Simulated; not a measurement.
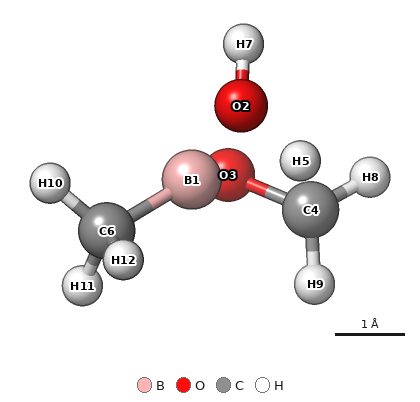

Figure 1. The input geometry (ball-and-stick view, seen at a tilt; atoms are numbered from 1 in the order of the input). Bond lengths as drawn: B–C 1.57 Å, B–O 1.33 Å, C–H 1.09 Å, C–O 1.47 Å and H–O 0.96 Å.

**Geometry relaxation of C2H7BO2 (part 1 of 2)**

The run: geometry relaxation of C2H7BO2. Method and program: RKS B3LYP-D4/def2-SVP.

The input holds or restrains some coordinates. It belongs to a series of runs on one base structure; here: pulled along the bonds that form and break, towards end B. Figures and captions count atoms from 1; the log counts them from 0 in places.

Input file
```yaml
crystal:
  periodic: [false, false, false]
  atoms:
    - { symbol: B, position_ang: [-0.1527, -0.2449, -0.2858] }
    - { symbol: O, position_ang: [1.4931, 0.2278, -0.6379] }
    - { symbol: O, position_ang: [-0.2756, -1.3394, 0.4569] }
    - { symbol: C, position_ang: [0.384, -0.5169, 1.4758] }
    - { symbol: H, position_ang: [1.2582, 0.1603, 0.6272] }
    - { symbol: C, position_ang: [-1.1659, 0.6829, -1.0507] }
    - { symbol: H, position_ang: [1.9872, -0.5173, -0.9895] }
    - { symbol: H, position_ang: [1.047, -1.1659, 2.0423] }
    - { symbol: H, position_ang: [-0.3427, -0.0276, 2.1169] }
    - { symbol: H, position_ang: [-1.1333, 0.4822, -2.1189] }
    - { symbol: H, position_ang: [-2.1865, 0.5279, -0.7145] }
    - { symbol: H, position_ang: [-0.9128, 1.7309, -0.9217] }
basis:
  gaussian: { orbitals: def2-SVP }
hamiltonian:
  xc: b3lyp
  dispersion: d4
relax:
  f_tol: 0.15
  max_steps: 25
  restrain:
    - { distance: [4, 1], at: 0.97, k: 30.0 }
    - { distance: [0, 3], at: 1.6, k: 30.0 }
    - { distance: [0, 1], at: 2.8, k: 30.0 }
    - { distance: [4, 3], at: 2.37, k: 30.0 }
```

Run on 2 threads of Intel Xeon (Sapphire Rapids), 16 GiB of memory available, shared host.

Run as:
```bash
dft run input.yaml --threads 2 --pin off --max-ram 3072MiB --backend cpu --events-out ev --progress --plain --runs-dir out
```

The program's output
```
The last accepted step is kept in [file] (removed where the run ends without a failure and the disk answers)
Engine: dft, x86_64-unknown-linux-gnu
Functional definition: B3LYP
  parameter a0 = 0.2
  parameter ax = 0.72
  parameter ac = 0.81
  exchange = (1 - a0 - ax)*slater_x + ax*b88_x + a0*exact_x
  correlation = (1 - ac)*vwn_rpa_c + ac*lyp_c
1162 factors; integrals over basis functions are off by at most 3.4e-4 eV
mean field evaluation 1: about -6942.8352 eV, gradient 6.9e1 eV
mean field evaluation 2: about -6936.4952 eV, gradient 9.0e1 eV
mean field evaluation 4: about -6952.6016 eV, gradient 2.8e0 eV
mean field evaluation 8: about -6952.6574 eV, gradient 7.6e-2 eV
mean field evaluation 16: about -6952.6575 eV, gradient 9.0e-6 eV
mean field -6952.65745929 eV, -255.5054489483 hartree, gradient 9.0e-6 eV, S^2 0.000000; 0 other end points of the search recorded, 0 dependent functions left out
the calculation of the forces begins
reference -6952.65769366 eV, -255.5054575613 hartree; 20, 20 occupied and 85, 85 virtual orbitals, 1162 factors
relax step   1: F+E_penalty+E_count = -6952.96551078 eV  Δ(F+E_penalty+E_count) = +0.000e0 eV  max|allowed force component| = 1.868e0 eV/Å  E_restraint = 33.43452436 eV  max|allowed force component, restraints' pulls added| = 2.623e1 eV/Å  Δτ_max = 0.0000 Å  (26 SCF iters, accepted)
  distance H 4 - O 1 = 1.2885 Å
  distance B 0 - C 3 = 1.8615 Å
  distance B 0 - O 1 = 1.7482 Å
  distance H 4 - C 3 = 1.3939 Å
these checks for a lower state are left out or cut short: starts, cluster_reference, orbital_swaps, neighbouring_geometries, increment
1162 factors; integrals over basis functions are off by at most 5.1e-4 eV
mean field -6951.92034493 eV, -255.4783604952 hartree, gradient 7.4e-6 eV, S^2 0.000000; 0 other end points of the search recorded, 0 dependent functions left out
[... from here on the field's lines of each further geometry are left out, up to the last ...]
relax step   2: F+E_penalty+E_count = -6952.22737380 eV  Δ(F+E_penalty+E_count) = +7.381e-1 eV  max|allowed force component| = 2.280e0 eV/Å  E_restraint = 16.75065021 eV  max|allowed force component, restraints' pulls added| = 1.939e1 eV/Å  Δτ_max = 0.1948 Å  (37 SCF iters, accepted)
relax step   3: F+E_penalty+E_count = -6952.14308204 eV  Δ(F+E_penalty+E_count) = +8.429e-2 eV  max|allowed force component| = 4.310e0 eV/Å  E_restraint = 6.13856132 eV  max|allowed force component, restraints' pulls added| = 1.218e1 eV/Å  Δτ_max = 0.1949 Å  (37 SCF iters, accepted)
relax step   4: F+E_penalty+E_count = -6952.48642261 eV  Δ(F+E_penalty+E_count) = -3.433e-1 eV  max|allowed force component| = 2.539e0 eV/Å  E_restraint = 0.89880968 eV  max|allowed force component, restraints' pulls added| = 5.705e0 eV/Å  Δτ_max = 0.1948 Å  (30 SCF iters, accepted)
relax step   5: F+E_penalty+E_count = -6953.31751902 eV  Δ(F+E_penalty+E_count) = -8.311e-1 eV  max|allowed force component| = 1.283e0 eV/Å  E_restraint = 0.01509086 eV  max|allowed force component, restraints' pulls added| = 1.403e0 eV/Å  Δτ_max = 0.1948 Å  (30 SCF iters, accepted)
relax step   6: F+E_penalty+E_count = -6953.55166021 eV  Δ(F+E_penalty+E_count) = -2.341e-1 eV  max|allowed force component| = 1.919e0 eV/Å  E_restraint = 0.00929779 eV  max|allowed force component, restraints' pulls added| = 1.582e0 eV/Å  Δτ_max = 0.1970 Å  (29 SCF iters, accepted)
relax step   7: F+E_penalty+E_count = -6953.64365815 eV  Δ(F+E_penalty+E_count) = -9.200e-2 eV  max|allowed force component| = 1.821e0 eV/Å  E_restraint = 0.01579606 eV  max|allowed force component, restraints' pulls added| = 1.815e0 eV/Å  Δτ_max = 0.1944 Å  (29 SCF iters, accepted)
relax step   8: F+E_penalty+E_count = -6953.66689472 eV  Δ(F+E_penalty+E_count) = -2.324e-2 eV  max|allowed force component| = 1.392e0 eV/Å  E_restraint = 0.01405609 eV  max|allowed force component, restraints' pulls added| = 1.392e0 eV/Å  Δτ_max = 0.1993 Å  (30 SCF iters, accepted)
relax step   9: F+E_penalty+E_count = -6953.70310597 eV  Δ(F+E_penalty+E_count) = -3.621e-2 eV  max|allowed force component| = 9.125e-1 eV/Å  E_restraint = 0.01568047 eV  max|allowed force component, restraints' pulls added| = 3.059e-1 eV/Å  Δτ_max = 0.2000 Å  (29 SCF iters, accepted)
relax step  10: F+E_penalty+E_count = -6953.72647306 eV  Δ(F+E_penalty+E_count) = -2.337e-2 eV  max|allowed force component| = 8.187e-1 eV/Å  E_restraint = 0.01354740 eV  max|allowed force component, restraints' pulls added| = 3.426e-1 eV/Å  Δτ_max = 0.2000 Å  (30 SCF iters, accepted)
relax step  11: F+E_penalty+E_count = -6953.73277666 eV  Δ(F+E_penalty+E_count) = -6.304e-3 eV  max|allowed force component| = 7.519e-1 eV/Å  E_restraint = 0.01332058 eV  max|allowed force component, restraints' pulls added| = 3.902e-1 eV/Å  Δτ_max = 0.0977 Å  (29 SCF iters, accepted)
relax step  12: F+E_penalty+E_count = -6953.74187375 eV  Δ(F+E_penalty+E_count) = -9.097e-3 eV  max|allowed force component| = 8.214e-1 eV/Å  E_restraint = 0.01339785 eV  max|allowed force component, restraints' pulls added| = 1.251e-1 eV/Å  Δτ_max = 0.0914 Å  (29 SCF iters, accepted)
relax step  13: F+E_penalty+E_count = -6953.73093893 eV  Δ(F+E_penalty+E_count) = +1.093e-2 eV  max|allowed force component| = 1.028e0 eV/Å  E_restraint = 0.01398884 eV  max|allowed force component, restraints' pulls added| = 1.028e0 eV/Å  Δτ_max = 0.1951 Å  (37 SCF iters, rejected (line search))
relax step  14: F+E_penalty+E_count = -6953.74732333 eV  Δ(F+E_penalty+E_count) = -5.450e-3 eV  max|allowed force component| = 7.979e-1 eV/Å  E_restraint = 0.01425565 eV  max|allowed force component, restraints' pulls added| = 3.512e-1 eV/Å  Δτ_max = 0.0958 Å  (29 SCF iters, accepted)
relax step  15: F+E_penalty+E_count = -6953.74995615 eV  Δ(F+E_penalty+E_count) = -2.633e-3 eV  max|allowed force component| = 8.091e-1 eV/Å  E_restraint = 0.01440894 eV  max|allowed force component, restraints' pulls added| = 1.961e-1 eV/Å  Δτ_max = 0.0683 Å  (30 SCF iters, accepted)
relax step  16: F+E_penalty+E_count = -6953.75078345 eV  Δ(F+E_penalty+E_count) = -8.273e-4 eV  max|allowed force component| = 8.202e-1 eV/Å  E_restraint = 0.01489482 eV  max|allowed force component, restraints' pulls added| = 2.479e-1 eV/Å  Δτ_max = 0.0873 Å  (32 SCF iters, accepted)
the calculation of the forces begins
reference -6953.46777824 eV, -255.5352276206 hartree; 20, 20 occupied and 85, 85 virtual orbitals, 1162 factors
relax step  17: F+E_penalty+E_count = -6953.75392372 eV  Δ(F+E_penalty+E_count) = -3.140e-3 eV  max|allowed force component| = 7.938e-1 eV/Å  E_restraint = 0.01579248 eV  max|allowed force component, restraints' pulls added| = 4.468e-2 eV/Å  Δτ_max = 0.0446 Å  (31 SCF iters, accepted)
```

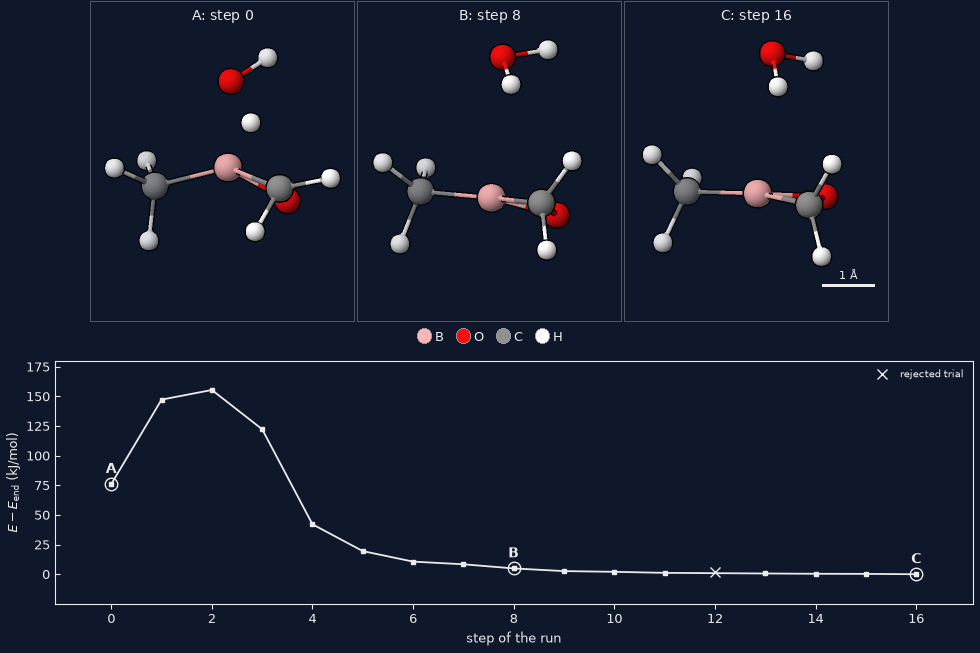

Figure 2. Frames of the restrained relaxation (ball-and-stick view, seen at a tilt) above the curves, on which the letters mark them (the first geometry is step 0 here and step 1 in the log).

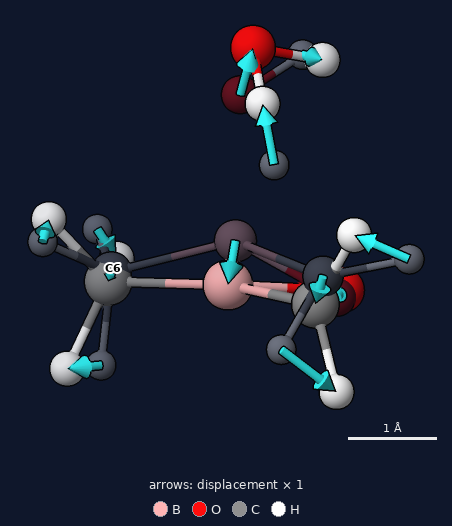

Figure 3. Start (faint) and end (solid) with the displacements as teal arrows, at true length (ball-and-stick view, seen at a tilt). The two geometries are laid on each other by the best rigid fit. Over 16 geometry steps the energy falls by 76.1 kJ/mol. The largest force component goes from 1.9 to 0.79 eV/Å. The line search rejected the trial step at point 12 (counted from 0) and went back. The atom that moves furthest after the best rigid fit is H9 (0.85 Å). Largest moves by element: H 0.85 Å, O 0.61 Å, B 0.54 Å, C 0.37 Å. Among the contacts that change: O2–H5 1.288 → 0.969 Å, B1–C4 1.862 → 1.569 Å, O3–C4 1.466 → 1.507 Å, B1–C6 1.572 → 1.547 Å. New bonds form: O2–H5 (1.29 → 0.97 Å). Among the angles that change: C4–B1–C6 137.1° → 156.7°, B1–O3–C4 83.4° → 66.6°, B1–C4–H9 107.5° → 121.7°. (Atoms are counted from 1 in the order of the input.)

```
  distance H 4 - O 1 = 0.9689 Å
  distance B 0 - C 3 = 1.5688 Å
  distance B 0 - O 1 = 2.7948 Å
  distance H 4 - C 3 = 2.3770 Å
1162 factors; integrals over basis functions are off by at most 1.0e-3 eV
mean field -6953.46754342 eV, -255.5352189909 hartree, gradient 7.8e-6 eV, S^2 0.000000; 1 other end points of the search recorded, 0 dependent functions left out
the calculation of the forces begins
reference -6953.46777824 eV, -255.5352276206 hartree; 20, 20 occupied and 85, 85 virtual orbitals, 1162 factors
Total energy: -6953.75415855 eV, -255.5457519028 hartree
Atom 0 at    -0.563337    -0.188119     0.063742 Å, force     0.491418    -0.171231     0.793777 eV/Å
Atom 1 at     2.088939     0.303442    -0.667365 Å, force    -0.154838    -0.019015     0.089406 eV/Å
Atom 2 at    -0.240216    -1.464385     0.301749 Å, force    -0.026482     0.000569    -0.018666 eV/Å
Atom 3 at     0.033645    -0.550911     1.468396 Å, force    -0.499463     0.139926    -0.725183 eV/Å
Atom 4 at     1.831310     0.426242     0.258528 Å, force     0.168783     0.087776    -0.135058 eV/Å
Atom 5 at    -1.280955     0.684946    -0.992457 Å, force    -0.007646    -0.044681     0.018518 eV/Å
Atom 6 at     2.066272    -0.659277    -0.766540 Å, force     0.004939    -0.007496    -0.016032 eV/Å
Atom 7 at     1.096932    -0.516371     1.736664 Å, force     0.026098     0.013593    -0.002591 eV/Å
Atom 8 at    -0.609949    -0.766490     2.329585 Å, force    -0.019579    -0.014791     0.012218 eV/Å
Atom 9 at    -1.400831     0.155235    -1.949733 Å, force     0.012707     0.008316    -0.017034 eV/Å
Atom 10 at    -2.285346     0.949956    -0.618357 Å, force    -0.003079     0.013402     0.012510 eV/Å
Atom 11 at    -0.736465     1.625731    -1.164111 Å, force     0.007140    -0.006369    -0.011864 eV/Å
Dipole moment:    -0.132526     0.048334     0.229262 e Å
```

Trajectory as extended XYZ (Å, eV, eV/Å), 17 frames, from step=1 to step=17
```
12
Properties=species:S:1:pos:R:3:forces:R:3 step=1 energy=-6952.96551
B    -0.1527   -0.2449   -0.2858    1.8677   1.0892  -1.2487
O     1.4931    0.2278   -0.6379   -1.7351   0.0265  -0.7080
O    -0.2756   -1.3394    0.4569   -0.4895  -0.4663  -0.2638
C     0.3840   -0.5169    1.4758    0.8702   0.6906  -0.2233
H     1.2582    0.1603    0.6272   -0.9214  -0.5992   1.5766
C    -1.1659    0.6829   -1.0507    0.3711  -0.5279   0.6662
H     1.9872   -0.5173   -0.9895    0.2085  -0.4185  -0.1516
H     1.0470   -1.1659    2.0423    0.3419  -0.1256   0.2664
H    -0.3427   -0.0276    2.1169   -0.3409   0.1109   0.3863
H    -1.1333    0.4822   -2.1189    0.1300  -0.1580  -0.5359
H    -2.1865    0.5279   -0.7145   -0.5012  -0.1121   0.1798
H    -0.9128    1.7309   -0.9217    0.1987   0.4904   0.0563
12
Properties=species:S:1:pos:R:3:forces:R:3 step=2 energy=-6952.22737
B    -0.2696   -0.2697   -0.2047    1.9475   1.9867   0.1597
O     1.6456    0.2861   -0.6449   -1.6721   0.5800   1.4014
O    -0.3041   -1.3804    0.4647   -1.4403  -2.2805  -0.0639
C     0.2872   -0.5794    1.5093    1.7658   1.0636  -1.3112
H     1.3698    0.2447    0.4916    0.2349  -0.7108  -1.4963
C    -1.1746    0.6797   -1.0443    0.4441  -0.2722   0.1524
H     2.0020   -0.5297   -0.9965    0.4418  -0.6293   0.2087
H     1.0444   -1.1678    2.0463    0.1402   0.2775  -0.1692
H    -0.3636   -0.0245    2.1332   -1.3973   0.0215   1.0557
H    -1.1306    0.4792   -2.1204    0.0896  -0.2083  -0.2005
H    -2.1955    0.5288   -0.7143   -0.6964  -0.0104   0.1181
H    -0.9109    1.7329   -0.9200    0.1422   0.1822   0.1450
12
Properties=species:S:1:pos:R:3:forces:R:3 step=3 energy=-6952.14308
B    -0.3893   -0.2937   -0.1065    2.0035   3.3291   0.2269
O     1.7835    0.3442   -0.6388   -0.5565   0.1447   0.5469
O    -0.3298   -1.4235    0.4688   -2.3030  -4.3097   0.1943
C     0.2000   -0.6280    1.5261    2.6424   1.0772  -1.3862
H     1.4875    0.3068    0.3492    0.6072  -0.6011  -1.4183
C    -1.1730    0.6767   -1.0423    0.2115  -0.4013   0.1910
H     2.0066   -0.5365   -0.9904    0.0268   0.2077   0.7200
H     1.0443   -1.1594    2.0381   -0.2599   0.8011  -0.6769
H    -0.3890   -0.0253    2.1491   -1.9966  -0.1047   1.4765
H    -1.1286    0.4761   -2.1206    0.0990  -0.3135  -0.0608
H    -2.2031    0.5300   -0.7149   -0.6237   0.1444  -0.0494
H    -0.9091    1.7326   -0.9177    0.1493   0.0261   0.2360
```

Timing: the B3LYP-D4/def2-SVP relaxation behind this (12 atoms in its input) took 47 s (wall time) on 2 threads of Intel Xeon Platinum 8488C (Sapphire Rapids). The machine was shared with other jobs. The program was a development build.
